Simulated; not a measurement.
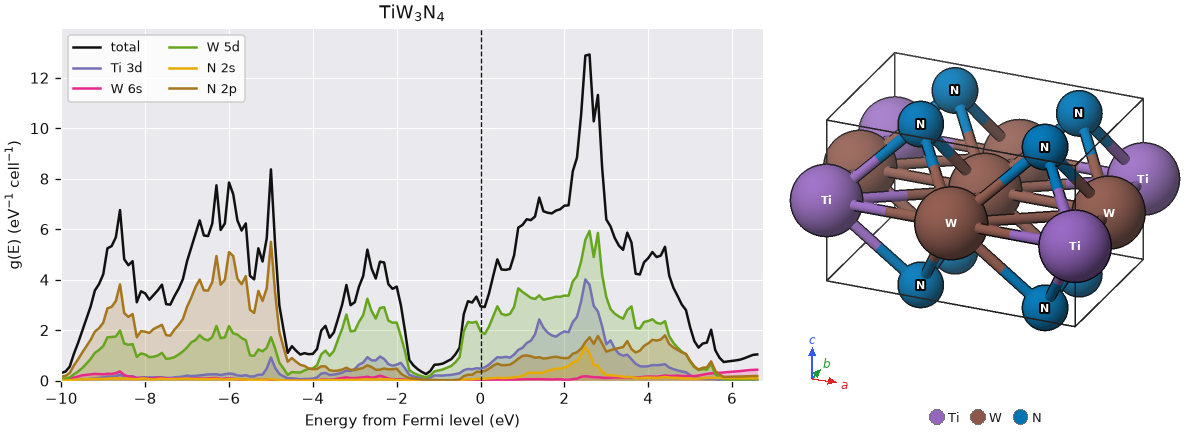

Density of states, beside the structure. Energies are counted from the Fermi level. The partial curves are projected on Löwdin-orthogonalised atomic shells.

System: TiW₃N₄, space group P-6m2 (No. 187), 8 atoms in the cell.

DFT PBE, scalar-relativistic, plane waves, PAW, no spin polarisation, 12×12×14 k mesh, 420 eV cutoff, Gaussian smearing of 0.1 eV.

What is the density of states at the Fermi level?

It is a metal. The density of states at the Fermi level is about 3.1 per eV and cell (mean within 0.25 eV), or 0.39 per atom.

What carries the states at the Fermi level?

By projected weight, the states within 0.3 eV of the Fermi level are W 5d (70 %) and Ti 3d (15 %).

Where is the tallest peak in the window, and which states make it?

The tallest peak in the window is at 2.6 eV; by projected weight it is W 5d (50 %), Ti 3d (30 %) and N 2p (15 %).

Where is the centre of the Ti 3d band?

Over the range shown, the centre of the Ti 3d weight lies 0.6 eV above the Fermi level, and about 25 % of the shell is filled.

The structure is an invented one, so it need not be a known or stable phase. Spin-orbit coupling is left out, which matters for W.

The PBE single point behind this (8 atoms in its input) took 5.2 min of wall time on one thread of Intel Xeon Platinum 8259CL (Skylake/Cascade Lake), with a peak memory of 1 GiB. Launch command: `dft run input.yaml --threads 1 --pin off --max-ram 2560MiB --backend cpu --events-out ev --progress --plain --runs-dir out`. The host was shared with other jobs. The program was a development build.
